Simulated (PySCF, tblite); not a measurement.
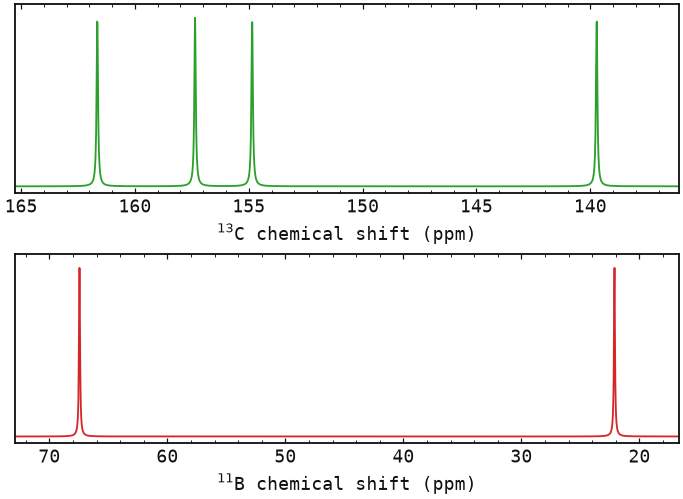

GIAO shifts, PBE0/pcSseg-1 with PySCF 2.14.0, at a GFN2-xTB geometry (a minimum by its frequencies), against TMS for ¹³C and BF₃.OEt₂ for ¹¹B computed at the same level. Gas phase, fully decoupled, line heights follow the number of nuclei, widths are arbitrary (no quadrupolar broadening); values of one conformer, averaged over nuclei that symmetry or rotation about single bonds exchange, these motions taken as fast; other conformers aren't averaged in.

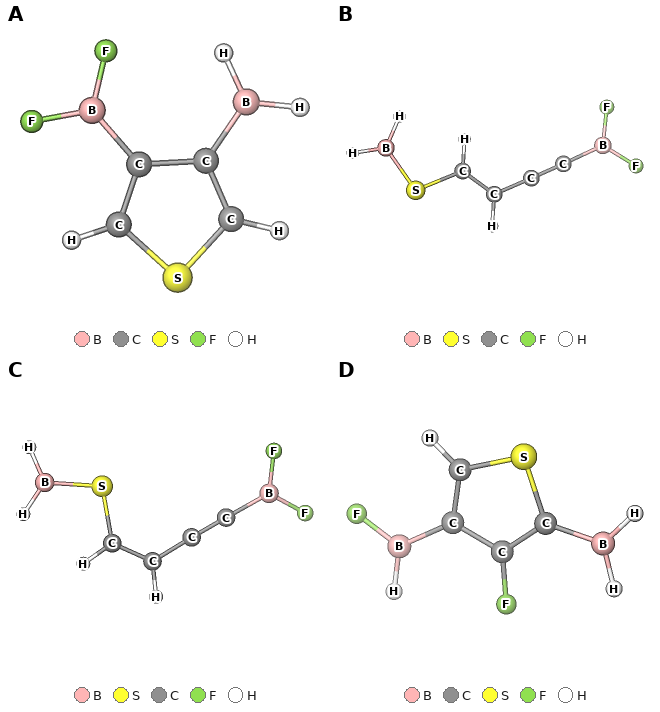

Question: Which structure fits the spectrum? Choose among the lettered structures.

Answer: Structure A, C₄H₄B₂F₂S, SMILES Bc1cscc1B(F)F. Its ¹³C signals: 161.7 (1 C), 157.4 (1 C), 154.9 (1 C), 139.7 (1 C) ppm. Its ¹¹B signals: 67.4 (1 B), 22.1 (1 B) ppm.

Note: the tight-binding geometry is rougher than a DFT one and adds to the error.
